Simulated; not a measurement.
**C₃H₆FNO (SMILES CN=C(F)OC): density, localisation and related maps**

Input file:

```
crystal:
  periodic: [false, false, false]
  atoms:
    - {symbol: C, position_ang: [-1.674050, -0.340590, 1.126990]}
    - {symbol: N, position_ang: [-0.513439, 0.092804, 0.390874]}
    - {symbol: C, position_ang: [0.170171, -0.720822, -0.258364]}
    - {symbol: F, position_ang: [-0.063544, -2.029971, -0.356930]}
    - {symbol: O, position_ang: [1.248965, -0.448346, -0.968667]}
    - {symbol: C, position_ang: [1.641871, 0.918718, -0.970598]}
    - {symbol: H, position_ang: [-1.546901, -0.081159, 2.181036]}
    - {symbol: H, position_ang: [-1.877342, -1.412847, 1.053728]}
    - {symbol: H, position_ang: [-2.550072, 0.205590, 0.768179]}
    - {symbol: H, position_ang: [2.532536, 0.965838, -1.593111]}
    - {symbol: H, position_ang: [1.861048, 1.253155, 0.044390]}
    - {symbol: H, position_ang: [0.847758, 1.542432, -1.383426]}
basis:
  gaussian: {orbitals: def2-TZVPP}
hamiltonian: {xc: pbe0, dispersion: d4}
output: {orbitals: {seedname: orbitals}}
```

Launched as:

```sh
dft run in.yaml --threads 4 --pin off --events-out ev --progress --plain --max-ram 10444MiB
```

Geometry: PBE0-D4/def2-TZVP.

Level of theory: RKS PBE0-D4/def2-TZVPP.

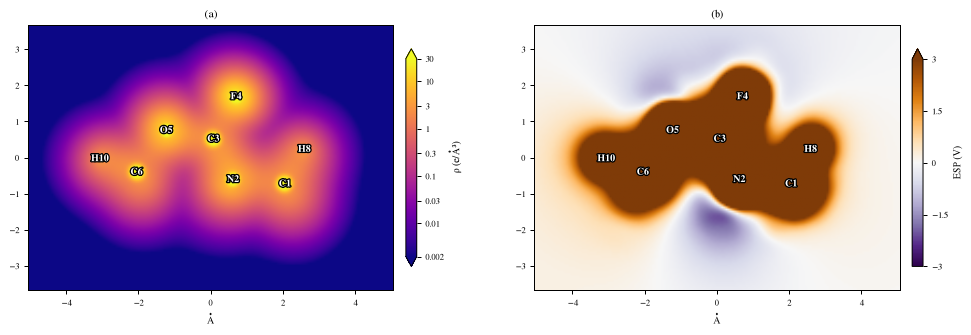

Figure 1. (a) total electron density; (b) molecular electrostatic potential on the plane of atoms C1, N2 and C3.

Q: What do the fields say about this system?

A:
- Atoms in the plane: C, N, F, O and H.
- C–N (1.25 Å): ρ is about 3 e/Å³ halfway.
- C–O (1.32 Å): ρ is about 2.6 e/Å³ halfway.
- C–F (1.33 Å): ρ is about 2.4 e/Å³ halfway.
- C–H (1.09 Å): ρ at the midpoint is about 2.1 e/Å³.
- C–O (1.42 Å): ρ at the midpoint is about 2 e/Å³, with its minimum of 1.7 e/Å³ about 0.5 Å from C.
- In this plane, outside the dense part of the molecule, the potential is most negative (−2.1 V) near N2.

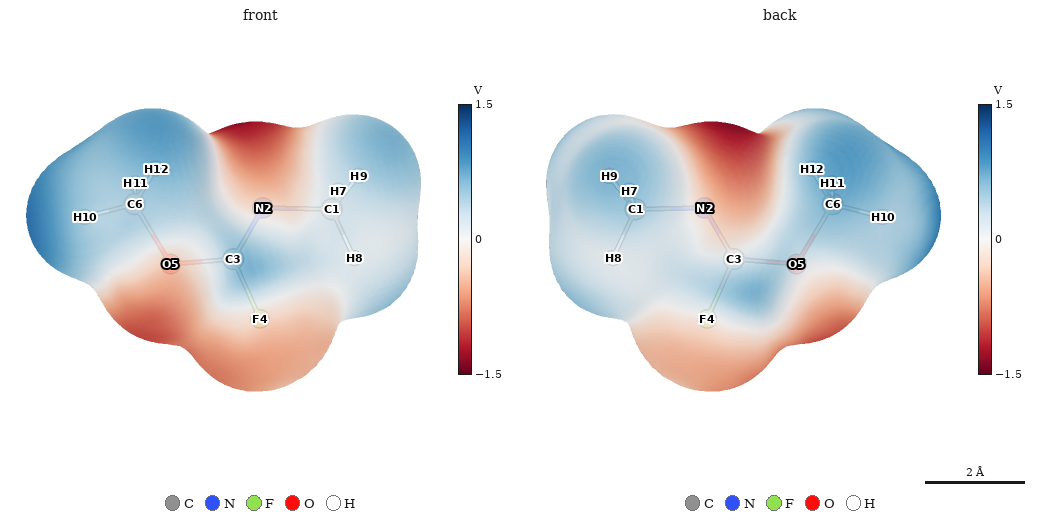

Figure 2. The electrostatic potential painted on the density surface at 0.002 e/bohr³, seen from the front and from behind; the colour scale runs from red (negative) to blue (positive).

Q: Which sites attract a positive test charge, and which a negative one?

A: A positive charge is drawn to the negative regions and a negative charge to the positive ones. The most negative region (about −1.3 V, or −30 kcal/mol for a unit charge) lies over N2, the most positive (about +1.1 V, or +25 kcal/mol for a unit charge) over H10. N2 is a likely acceptor of a hydrogen bond.

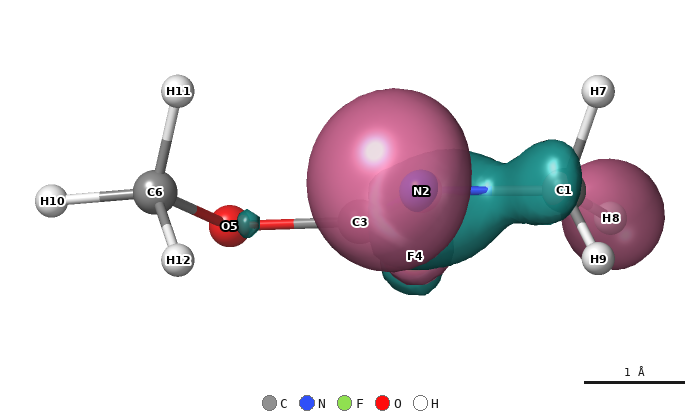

Figure 3. The HOMO−1 at ±0.2 Å⁻³ᐟ² (teal and pink are the two phases), seen from one side.

Q: Where does this orbital lie, and at what energy?

A: Its weight (Hirshfeld) is mainly on N2 (about 60 %), C1 (about 10 %), C3 (about 10 %) and H8 (about 10 %). Its energy is −7.95 eV.

Cost: the PBE0-D4/def2-TZVPP single point behind this (12 atoms in its input) took 1.6 s (wall time) on 4 threads of Intel Xeon 6975P-C. The host was shared, so the time is rough. The program was a development build.
